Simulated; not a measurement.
# LiRb (SMILES [Li][Rb]) at 6 levels

Wanted: a comparison of 6 runs (HF/STO-3G, B3LYP/STO-3G, PBE0/STO-3G, UPBE/STO-3G, UPBE0/STO-3G, CCSDT(Q)/STO-3G) of LiRb. 

The calculation is run with an electronic-structure code.

## 1. The molecule

LiRb has 2 atoms, charge 0, and is taken as a singlet. As SMILES, `[Li][Rb]`. The start is not the relaxed shape.

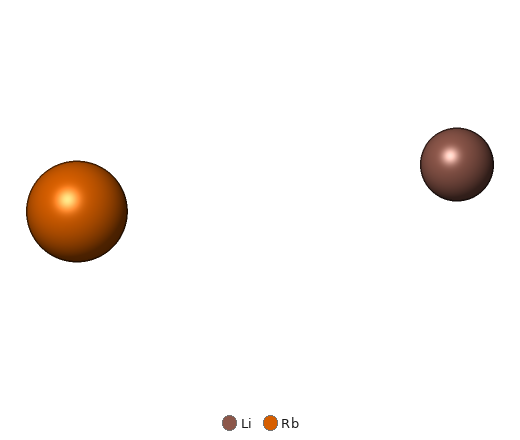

Viewed from a chosen angle; lithium brown, rubidium orange.

## 2. A single-point energy at HF/STO-3G (run 1)

run.yaml reads:

```yaml
crystal:
  periodic: [false, false, false]
  atoms:
    - symbol: Li
      position_ang: [0.000000, 0.000000, -4.725530]
    - symbol: Rb
      position_ang: [0.000000, 0.000000, 3.150370]
basis:
  gaussian: {orbitals: STO-3G}
accuracy: high
hamiltonian: {xc: hf}
```

Command:

```
$ dft run run.yaml --threads 1 --pin off --max-ram 2610MiB --events-out events.jsonl --progress --plain --runs-dir runs
```

Log:

```text
Warning: RAYON_NUM_THREADS=1 ignored (pool sized by the plan → 1); use --threads N
Functional definition: HF
  name "HF"
  exchange = exact_x
  correlation = 0
334 factors; integrals over basis functions are off by at most 5.0e-9 eV
mean field evaluation 1: about -79319.0440 eV, gradient 7.4e0 eV
mean field evaluation 2: about -79319.0594 eV, gradient 7.4e0 eV
mean field evaluation 4: about -79319.2456 eV, gradient 1.6e-1 eV
mean field evaluation 8: about -79319.2477 eV, gradient 7.6e-8 eV
mean field evaluation 16: about -79319.0429 eV, gradient 7.5e0 eV
mean field -79319.24772782 eV, -2914.9285894801 hartree, gradient 3.7e-8 eV, S^2 0.000000; 0 other end points of the search recorded, 0 dependent functions left out
reference -79319.24772782 eV, -2914.9285894801 hartree; 20, 20 occupied and 7, 7 virtual orbitals, 334 factors
Total energy: -79319.24772782 eV, -2914.9285894801 hartree
```

Wall time 0.18 s (1 thread of Arm Neoverse V2, shared host).

## 3. A single-point energy at B3LYP/STO-3G (run 2)

run.yaml reads:

```yaml
crystal:
  periodic: [false, false, false]
  atoms:
    - {symbol: Li, position_ang: [0.000000, 0.000000, -4.725530]}
    - {symbol: Rb, position_ang: [0.000000, 0.000000, 3.150370]}
basis:
  gaussian:
    orbitals: STO-3G
hamiltonian:
  xc: {name: B3LYP}
accuracy: high
```

Command:

```
$ dft run run.yaml --threads 1 --pin off --max-ram 2610MiB --events-out events.jsonl --progress --plain --runs-dir runs
```

Log:

```text
Warning: RAYON_NUM_THREADS=1 ignored (pool sized by the plan → 1); use --threads N
Functional definition: B3LYP
  name "B3LYP"
  parameter a0 = 0.2
  parameter ax = 0.72
  parameter ac = 0.81
  exchange = (1 - a0 - ax)*slater_x + ax*b88_x + a0*exact_x
  correlation = (1 - ac)*vwn_rpa_c + ac*lyp_c
334 factors; integrals over basis functions are off by at most 5.0e-9 eV
mean field evaluation 1: about -79358.9974 eV, gradient 7.7e0 eV
mean field evaluation 2: about -79347.8008 eV, gradient 1.7e1 eV
mean field evaluation 4: about -79348.1818 eV, gradient 1.3e1 eV
mean field evaluation 8: about -79359.1295 eV, gradient 4.6e0 eV
mean field evaluation 16: about -79360.0243 eV, gradient 7.8e-9 eV
mean field -79360.02429820 eV, -2916.4271008023 hartree, gradient 2.9e-8 eV, S^2 0.000000; 0 other end points of the search recorded, 0 dependent functions left out
reference -79360.02433524 eV, -2916.4271021636 hartree; 20, 20 occupied and 7, 7 virtual orbitals, 334 factors
Total energy: -79360.02433524 eV, -2916.4271021636 hartree
```

Run time: 2.2 s. Hardware: 1 thread of Arm Neoverse V2, shared host; peak memory 0.12 GiB.

Run 3 isn't shown in full; the table further down has it.

## 4. A single-point energy at UPBE/STO-3G (run 4)

job.yaml reads:

```yaml
basis:
  gaussian:
    orbitals: STO-3G
crystal:
  periodic: [false, false, false]
  atoms:
    - {symbol: Li, position_ang: [0.000000, 0.000000, -4.725530]}
    - {symbol: Rb, position_ang: [0.000000, 0.000000, 3.150370]}
magnetization:
  spin_polarized: true
  initial_magnetization: 0
hamiltonian:
  xc: {name: PBE}
accuracy: high
```

Command:

```
$ dft run job.yaml --threads 1 --pin off --max-ram 2610MiB --events-out events.jsonl --progress --plain --runs-dir runs
```

Log:

```text
Warning: RAYON_NUM_THREADS=1 ignored (pool sized by the plan → 1); use --threads N
Functional definition: PBE
  name "PBE"
  parameter kappa = 0.804
  parameter beta = 0.06672455060314922
  exchange = pbe_x(kappa = kappa, mu = beta*pi^2/3)
  correlation = pbe_c(beta = beta)
334 factors; integrals over basis functions are off by at most 5.0e-9 eV
mean field evaluation 1: about -79345.1806 eV, gradient 6.1e0 eV
mean field evaluation 2: about -79334.0653 eV, gradient 1.3e1 eV
mean field evaluation 4: about -79334.6372 eV, gradient 9.7e0 eV
mean field evaluation 8: about -79345.3433 eV, gradient 3.4e0 eV
mean field evaluation 16: about -79346.4980 eV, gradient 2.0e-5 eV
mean field evaluation 32: about -79346.6109 eV, gradient 2.4e-5 eV
mean field evaluation 64: about -79341.5282 eV, gradient 1.2e1 eV
mean field -79346.61087577 eV, -2915.9341666200 hartree, gradient 2.3e-8 eV, S^2 0.513958; 7 other end points of the search recorded, 0 dependent functions left out
reference -79346.61087898 eV, -2915.9341667380 hartree; 20, 20 occupied and 7, 7 virtual orbitals, 334 factors
Total energy: -79346.61087898 eV, -2915.9341667380 hartree
```

Run time: 7.8 s. Hardware: 1 thread of Arm Neoverse V2, shared host; peak memory 0.17 GiB.

Run 5 isn't shown in full; the table further down has it.

## 5. The energy at CCSDT(Q)/STO-3G (run 6)

input.yaml reads:

```yaml
crystal:
  periodic: [false, false, false]
  atoms:
    - symbol: Li
      position_ang: [0.000000, 0.000000, -4.725530]
    - symbol: Rb
      position_ang: [0.000000, 0.000000, 3.150370]
basis:
  gaussian: {orbitals: STO-3G}
correlation: {method: ccsdt_q, frozen_orbitals: {Li: 0, Rb: 14}}
scf: {omitted_lower_state_checks: [cluster_reference, increment]}
accuracy: high
```

Command:

```
$ dft run input.yaml --threads 1 --pin off --max-ram 2610MiB --events-out events.jsonl --progress --plain --runs-dir runs
```

Log (excerpt; [...] marks lines left out):

```text
Warning: RAYON_NUM_THREADS=1 ignored (pool sized by the plan → 1); use --threads N
[... 2 set-up lines as earlier in the session ...]
[...]
334 factors; integrals over basis functions are off by at most 5.0e-9 eV
[...]
mean field -79319.24772782 eV, -2914.9285894801 hartree, gradient 3.7e-8 eV, S^2 0.000000; 2 other end points of the search recorded, 0 dependent functions left out; unrestricted orbitals would lower it
14 core orbitals not correlated: weight in the atoms' cores, before any rotation towards them, 1.000 or more for the frozen orbitals, at most 0.000 for the correlated occupied ones
reference -79319.24772782 eV, -2914.9285894801 hartree; 6, 6 occupied and 7, 7 virtual orbitals, 334 factors
second order -0.92484814 eV of doubles, -0.00000000 eV of singles
cycle   1  -1.26696175 eV  change   -3.4e-1 eV  update   1.0e-1
[...]
cycle  22  -1.61060325 eV  change   1.3e-10 eV  update  7.0e-10
perturbative correction 0.00038975 eV, 0.0000143230 hartree
Total energy: -79320.85794132 eV, -2914.9877637350 hartree
Checks for a lower state left out: cluster_reference, increment
```

It took 0.64 s on 1 thread of Arm Neoverse V2, shared host.

## 6. The series

| run | level | frozen core orbitals | energy (Eh) | wall time |
| --- | --- | --- | --- | --- |
| 1 | HF/STO-3G | – | -2914.928589 | 0.18 s |
| 2 | B3LYP/STO-3G | – | -2916.427102 | 2.2 s |
| 3 | PBE0/STO-3G | – | -2916.153439 | 2.2 s |
| 4 | UPBE/STO-3G | – | -2915.934167 | 7.8 s |
| 5 | UPBE0/STO-3G | – | -2916.160713 | 11 s |
| 6 | CCSDT(Q)/STO-3G | 14 | -2914.987764 | 0.64 s |

## 7. Outcome

| quantity | value |
| --- | --- |
| run 6: total energy | -2914.98776 Eh |
| run 6: correlation energy (14 core orbitals frozen) | -59.2 mEh |
| run 6: T1 diagnostic | 0.007 |

Totals of different functionals can't be ranked against each other. Spin contamination: run 4 ⟨S²⟩ = 0.51, run 5 ⟨S²⟩ = 0.50. All runs together took 24 s, the longest 11 s.
